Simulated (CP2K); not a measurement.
Consider fumaronitrile at its PBE geometry (Å).

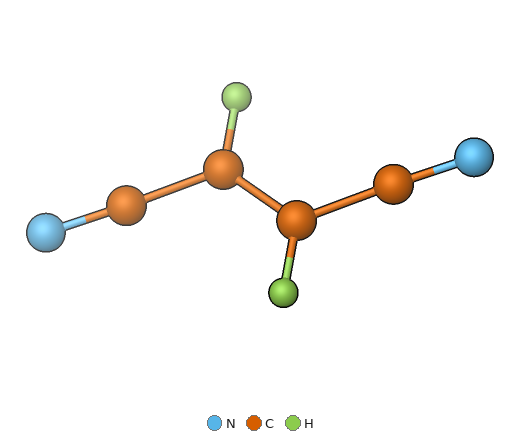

The molecule (nitrogen blue, carbon orange, hydrogen green).

```xyz
8

N     2.9665    0.5379   -0.1806
C     1.8667    0.2030    0.0299
C     0.5457   -0.2331    0.3262
C    -0.5457    0.2331   -0.3262
C    -1.8667   -0.2030   -0.0299
N    -2.9665   -0.5379    0.1806
H     0.4456   -0.9756    1.1197
H    -0.4456    0.9756   -1.1197
```

Method: CP2K XAS_TDP, all-electron GAPW, PBEh(45%), aug-cc-pVDZ, TDA, GW2X-corrected core level, no relativity.

Question: Where do the N K-edge lines lie, and how strong are they?

Leading lines: N1 399.88 eV. The leading line of an atom is its first one with 35 % of the strongest within 2.5 eV of its lowest line over the strength cut. Core ionisation energies at this level: N1 406.96 eV.

The first six lines of each atom with a strength over 0.0015:

| atom | energy (eV) | states | strength, one atom | above the computed threshold |
| --- | --- | --- | --- | --- |
| N1 (bonded to C), 2 alike | 399.88 | 1 | 0.0444 |  |
|  | 400.98 | 1 | 0.0551 |  |
|  | 405.03 | 1 | 0.0128 |  |
|  | 406.38 | 1 | 0.0016 |  |
|  | 407.24 | 1 | 0.0016 | yes |
|  | 407.27 | 1 | 0.0031 | yes |

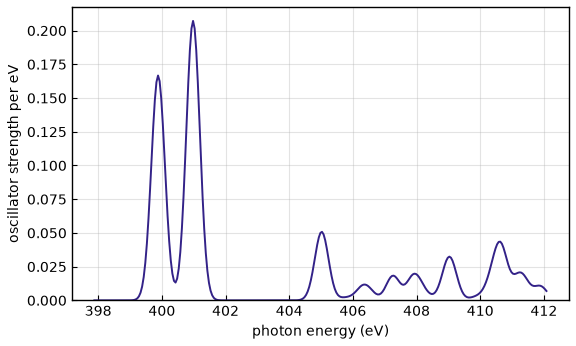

All atoms added, broadened by 0.5 eV.

Lines are vertical, at one geometry, with no vibrational structure. GW2X ionisation energies and lines can be off by 1 to 2 eV either way, and a good line position may hide errors that cancel. These values hold no scalar relativity, about 0.2 eV for N 1s. Rydberg lines, and the discretised continuum above threshold, depend on the basis and the box.

Cost of the run (CP2K, core-level spectrum, PBEh(45%), all-electron, C4H2N2, 8 atoms, basis aug-cc-pVDZ): 18 s of wall time on 2 threads of Arm Neoverse V1, shared host.

[Banner, clock and machine lines of the logs are left out without a mark of their own.]

[Logs are printed without paths, hosts, clocks, repeated set-up lines and the standing remarks that a program may print on its own settings, such as how far it seeks lower states.]

[Hosts, paths, dates, database ids (printed as entryN), source tags and the programs' standing remarks are cut or masked in the printed files.]
